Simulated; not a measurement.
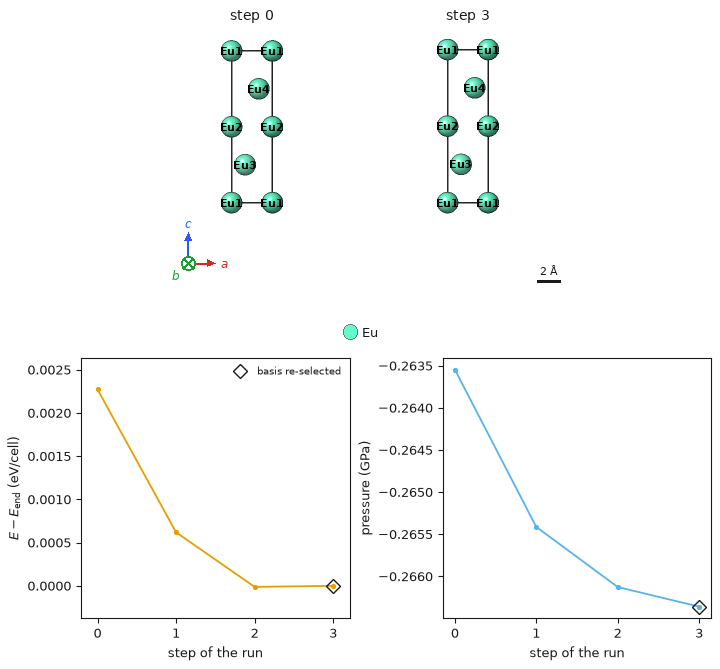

First and last geometry of a relaxation of a crystal of Eu (built on the dhcp type) (coarse preliminary run), with the history of the run. Style: spheres-only. Shown: the cell of the calculation, along the b axis.

Case: volume 48.790 Å^3/atom.

Method: DFT PBE+U, scalar-relativistic, plane waves, PAW. Set-up: plane-wave cutoff 420 eV; k-point mesh 6 × 6 × 2; occupations gaussian; smearing width 0.05 eV; U Eu 6.0 eV; collinear spin; cell relaxed at fixed volume; force threshold 0.01 eV/Å; at most 40 steps.

Did the run converge, and what did it change?

It converged. The energy falls by 2.3 meV per cell of the calculation in 2 accepted moves (3 points after the start). All forces vanish by symmetry, so only the cell relaxes. Pressure: −0.26 GPa at the start and −0.27 GPa at the end. At 1 point the geometry stayed and the basis and grid were re-selected for the new cell (energy shift of less than 0.05 meV per cell of the calculation at most each time). No atom moves by more than 0.005 Å relative to the cell. The drawn cell changes at constant volume: a = b 4.122 → 4.104 Å (−0.4 %), c 13.263 → 13.382 Å (+0.9 %). Among the contacts that change: Eu1–Eu1 4.122 → 4.104 Å, Eu1–Eu3 4.081 → 4.099 Å. The space group stays P6_3/mmc (No. 194). The run took of the order of 100 core-seconds on a shared host.
